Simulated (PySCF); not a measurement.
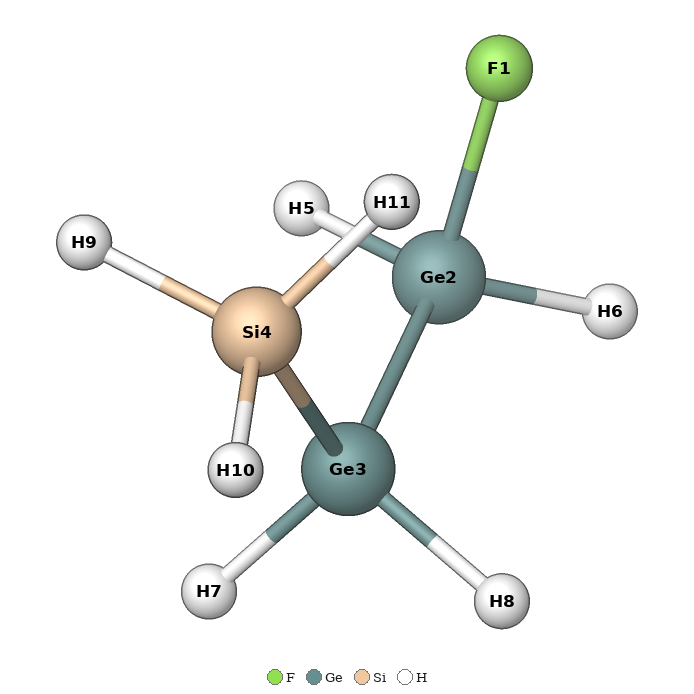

Computed geometry: GFN2-xTB optimisation. No frequency run is at hand to confirm it as a minimum.

List the bonds and their lengths.

```tsv
bond	length (Å)
F1–Ge2	1.782
Ge2–Ge3	2.405
Ge2–H5	1.524
Ge2–H6	1.523
Ge3–Si4	2.359
Ge3–H7	1.518
Ge3–H8	1.519
Si4–H9	1.464
Si4–H10	1.465
Si4–H11	1.461
```

Run time: the TDDFT CAM-B3LYP/def2-SVPD run behind this (11 atoms in its input) needed 35 s of wall time on one thread (processor not recorded).
